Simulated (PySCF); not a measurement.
C4H11GeNO

Input

```
{"job": {"kind": "uv", "xc": "wB97X-D", "basis": "def2-SVPD", "nstates": 8, "ntriplets": 3}, "charge": 0, "multiplicity": 1}
C      2.672081    -0.533043    -0.202167
C      1.451745     0.334875    -0.477430
C      0.168158    -0.404241    -0.202310
O      0.123944    -1.552654     0.234004
N     -1.007652     0.194237    -0.428824
C     -1.156647     1.532283    -0.940262
Ge    -2.337846    -1.044479     0.050164
H      2.655307    -0.886570     0.825272
H      2.669450    -1.402231    -0.854698
H      3.586251     0.031831    -0.368925
H      1.444993     0.666889    -1.519295
H      1.469813     1.230718     0.150429
H     -0.689642     2.267767    -0.279506
H     -2.221701     1.750165    -1.007197
H     -0.716129     1.630055    -1.936411
H     -2.267156    -1.341944     1.506853
H     -2.278560    -2.237376    -0.837592
H     -3.575168    -0.229965    -0.253282
```

Run with:

```sh
OMP_NUM_THREADS=1 python probes_run.py task.json out
```

Geometry: GFN2-xTB.

The calculation used PySCF 2.14.0, wB97X-D/def2-SVPD, SCF density, gas phase.

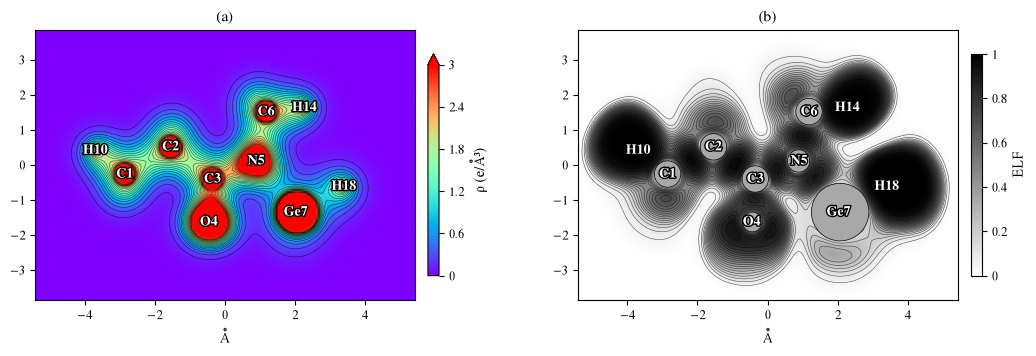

Figure 1. (a) total electron density; (b) ELF on the plane of atoms C3, N5 and Ge7. Grey discs cover the atomic cores in the ELF map.

What does the map show?

Answer. The plane passes through C, O, N, Ge and H nuclei. C–O (1.23 Å): ρ is about 3.2 e/Å³ halfway; the ELF peaks at about 0.85 between the atoms; a polar covalent bond. C–N (1.34 Å): the density is about 2.5 e/Å³ at the midpoint; the ELF peaks at about 0.90 between the atoms: localised, covalent bonding. C–C (1.51 Å): ρ at the midpoint is about 1.8 e/Å³; the ELF peaks at about 0.95 between the atoms; a shared electron pair. Ge–N (1.88 Å): the density is about 0.89 e/Å³ at the midpoint; the ELF peaks at about 0.90 in the valence shell of N, 0.7 Å from its nucleus, and is about 0.50 at the midpoint. C–H (1.09 Å): ρ is about 1.9 e/Å³ halfway; the ELF climbs to about 1 towards the hydrogen, as it does in any bond to H; a covalent bond by its length. The ELF also peaks beside O4, away from the bonds: lone-pair regions.

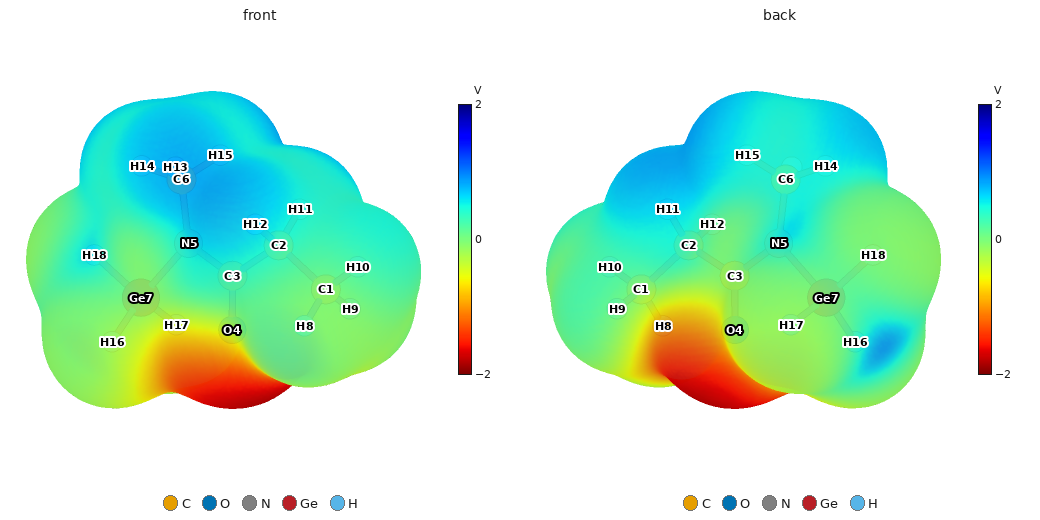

Figure 2. The molecular electrostatic potential painted on the density surface at 0.001 e/bohr³, seen from the front and from behind; the colour scale runs from red (negative) to blue (positive).

Where is the surface potential most negative and most positive?

Answer. The most negative region (about −1.8 V) lies over O4, the most positive (about +0.9 V) over the Ge and H atoms. O4 is a likely acceptor of a hydrogen bond.

Cost: the TDDFT wB97X-D/def2-SVPD run behind this (18 atoms in its input) took 2.2 min of wall time on one thread of Arm Neoverse N1, with a peak memory of 1.1 GiB. The host was shared with other jobs.
